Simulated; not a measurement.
C2H10In2O2 (SMILES C[O+]1[InH2-][O+](C)[InH2-]1)

```xyz
16

C     0.0177    2.5153    0.2200
O    -0.2283    1.2342    0.7507
In    1.3807   -0.1747    1.0554
O    -0.1158   -1.4497    0.1598
C     0.2226   -2.3649   -0.8559
In   -1.7431   -0.0521   -0.0965
H    -0.9003    3.1128    0.2180
H     0.7527    3.0497    0.8317
H     0.3980    2.4712   -0.8090
H     2.5519    0.1417   -0.1591
H     1.4224   -0.5401    2.7225
H     1.0113   -3.0437   -0.5138
H     0.5764   -1.8620   -1.7654
H    -0.6436   -2.9801   -1.1224
H    -1.8221    0.3132   -1.7719
H    -2.8807   -0.3708    1.1360
```

Geometry: PBE0-D4/def2-TZVP; core potentials replace the inner electrons of In.

Computed with an electronic-structure code, RKS PBE0-D4/def2-TZVPP.

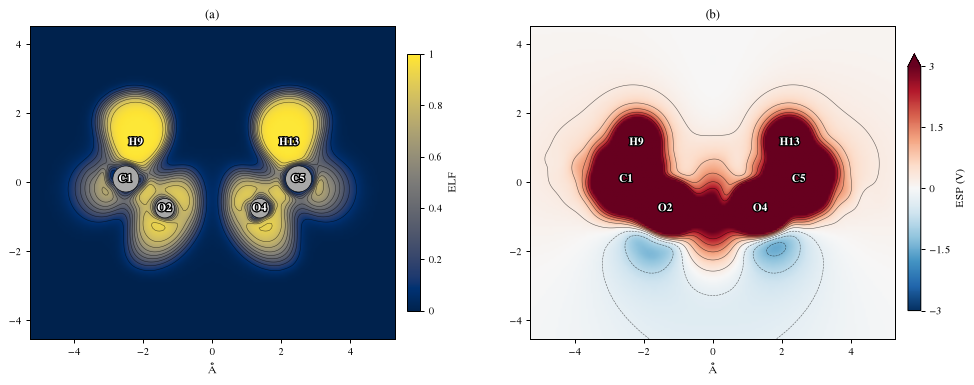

Figure 1. (a) ELF; (b) electrostatic potential on the plane of atoms O2, C1 and H9. Grey discs cover the atomic cores in the ELF map.

Describe what can be read from this map.

Answer. Atoms in the plane: C, O and H. C–O (1.41 Å): the ELF peaks at about 0.85 between the atoms, as expected for a polar covalent bond. C–H (1.10 Å): the ELF climbs to about 1 towards the hydrogen, as it does in any bond to H: an ordinary covalent bond to hydrogen. The ELF also peaks beside O2 and O4, away from the bonds: lone-pair regions. In this plane, outside the dense part of the molecule, the potential is most negative (−1.5 V) near O2 and O4.

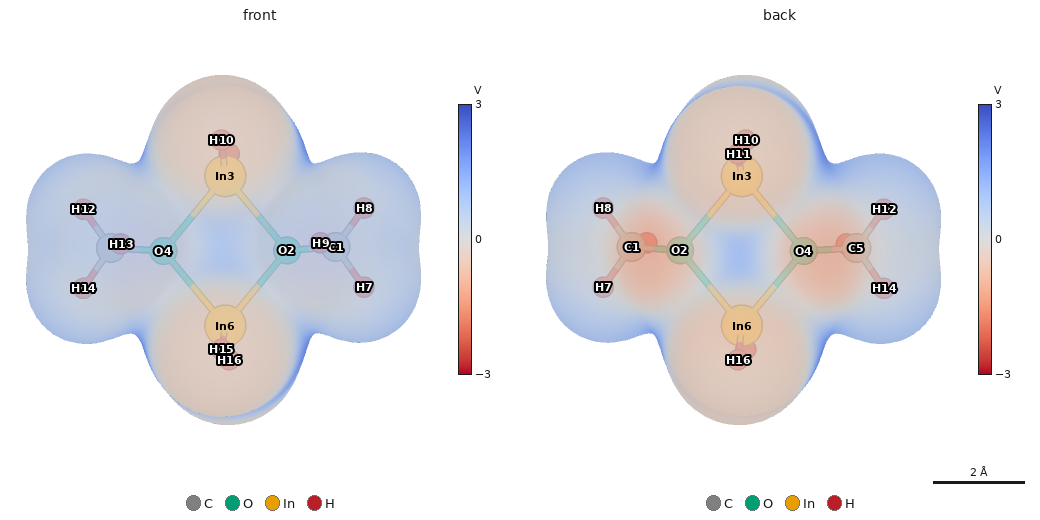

Figure 2. The molecular electrostatic potential painted on the density surface at 0.002 e/bohr³, seen from the front and from behind; the colour scale runs from red (negative) to blue (positive).

Where is the surface potential most negative and most positive?

Answer. The most negative region (about −1.0 V) lies over O2 and O4, the most positive (about +2.0 V) over In3 and In6.

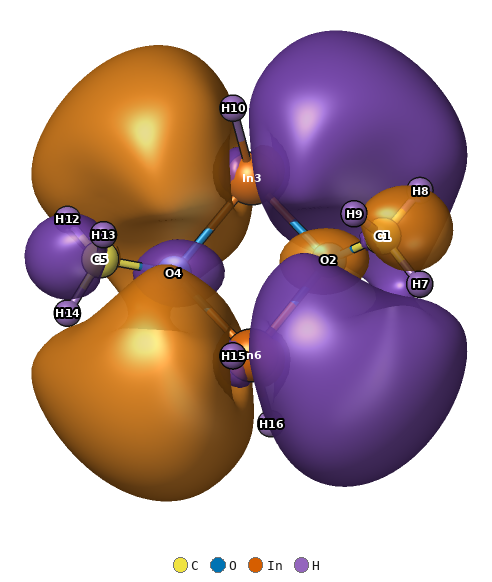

Figure 3. One frontier orbital at ±0.04 Å⁻³ᐟ² (orange and purple are the two phases), seen at a tilt.

Which orbital is it: HOMO or LUMO?

Answer. The LUMO, at −0.82 eV. By Hirshfeld shares it lies mainly on In3 (about 35 %) and In6 (about 35 %).

Cost: the PBE0-D4/def2-TZVPP single point behind this (16 atoms in its input) needed 9.5 s of wall time on 4 threads of Arm Neoverse V2. Command: `dft run in.yaml --threads 4 --pin off --events-out ev --progress --plain --max-ram 11315MiB`. The host was shared with other jobs. The program was a development build.
